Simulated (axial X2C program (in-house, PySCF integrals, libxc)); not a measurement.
**MtS⁻: relativistic diatomic calculation**

System: MtS⁻. The reference is closed-shell MtS⁻; the roots are vertical excitation energies. The distance is the PBE0 minimum at charge −1.
Method: EOM-EE-CCSD, two-component X2C with atomic mean-field Coulomb and Gaunt terms, Mt dyall-acv3z, S dyall-av3z (cores contracted) (axial X2C program (in-house, PySCF integrals, libxc)).

Input file:
```
{"zs": [109, 16], "q": -1, "bas": ["dyall-acv3z", "dyall-av3z"], "r0": 2.19, "eom": "ee", "thr": -2.0, "nmax": 88}
```

The line is the task of a batch: nuclear charges, charge, bases, a first guess of the distance and further settings. This report covers the levels named above. The log is that of the reference distance 2.18 Å.

Launched within a batch (the task file carries these settings):
```bash
python <driver script> task.json out
```

The program's output:
```
two-component X2C + atomic mean field  HF
basis functions 292  fitting functions 1307  grid points 5080
iter        total energy     max residual
   1     -44246.495333602     5.27e+01
   2     -44247.909910459     2.50e+00
   3     -44247.953184766     4.85e-01
   4     -44247.955673146     1.71e-01
   5     -44247.956970895     1.98e-01
   6     -44247.957567415     1.23e-01
   7     -44247.957819129     1.62e-02
   8     -44247.957891216     4.49e-02
   9     -44247.957924540     1.64e-02
  10     -44247.957930291     1.04e-03
  11     -44247.957931607     3.93e-03
  12     -44247.957931940     1.47e-03
  13     -44247.957931993     1.39e-04
  14     -44247.957932007     3.08e-04
  15     -44247.957932012     1.13e-04
  16     -44247.957932014     2.44e-05
  17     -44247.957932014     6.00e-05
  18     -44247.957932014     2.15e-05
  19     -44247.957932015     1.74e-06
converged
one-electron -60402.41269127  Coulomb 16480.24286594  exact exchange -692.61507708  xc functional 0.00000000  nuclear repulsion 423.34176874  atomic mean-field constant -56.51479834
correlated 16  virtual 346  natural virtual 88  E(MP2) -0.491887452  MP2 remainder -0.099735683
iter   CCSD correlation   residual
   1     -0.372883429   2.46e-01
   2     -0.390319965   1.33e-01
   3     -0.399004817   6.44e-02
   4     -0.400566987   2.95e-02
   5     -0.401263339   1.60e-02
   6     -0.401502911   8.11e-03
   7     -0.401612871   4.92e-03
   8     -0.401705088   2.75e-03
   9     -0.401702444   1.74e-03
  10     -0.401720082   1.06e-03
  11     -0.401714628   5.82e-04
  12     -0.401716703   3.19e-04
  13     -0.401715381   1.86e-04
  14     -0.401715954   1.09e-04
  15     -0.401715182   6.40e-05
  16     -0.401714671   3.89e-05
  17     -0.401714323   2.54e-05
  18     -0.401713965   1.72e-05
  19     -0.401713826   1.19e-05
  20     -0.401713723   8.15e-06
  21     -0.401713595   5.63e-06
  22     -0.401713574   3.76e-06
  23     -0.401713512   2.43e-06
  24     -0.401713494   1.60e-06
(T) -0.021495337507845998  T1 0.0685  D1 0.1412  max T2 0.064
EOM-EE-CCSD roots
2*Omega      energy/Eh   energy/eV  one-particle weight
    0       0.04631289      1.2602      0.948
    0       0.06804522      1.8516      0.932
    0       0.07610319      2.0709      0.939
    0       0.08794649      2.3931      0.928
    0       0.10646959      2.8972      0.925
    2       0.02199108      0.5984      0.952
    2       0.04090767      1.1132      0.942
    2       0.06443816      1.7535      0.939
    2       0.09394732      2.5564      0.885
    4       0.04503298      1.2254      0.913
    4       0.05297723      1.4416      0.933
    4       0.09171653      2.4957      0.885
    6       0.04476140      1.2180      0.909
```

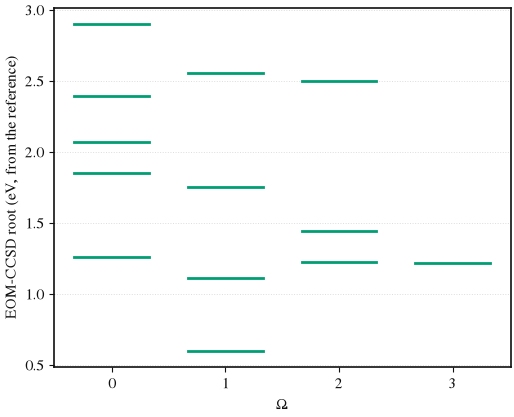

*EOM-CCSD roots by Ω at 2.18 Å.*

The lowest has Ω = 1 and lies at 0.598 eV, with one-particle weight 0.95.

Key numbers:

- outcome: converged
- HF energy of the reference MtS⁻: −44247.95793 hartree
- MP2 energy of the reference MtS⁻: −44248.44982 hartree
- CCSD energy of the reference MtS⁻ (with the MP2 share of the virtual spinors left out of the coupled-cluster step): −44248.45938 hartree
- CCSD(T) energy of the reference MtS⁻: −44248.48088 hartree
- T1 diagnostic (spinor form; for a closed shell √2 times the usual value): 0.068
- hardware: 1 thread of AMD EPYC (Zen 3), 24 GiB of memory available, shared host
- wall time: 88 s
- peak memory: 1.1 GiB
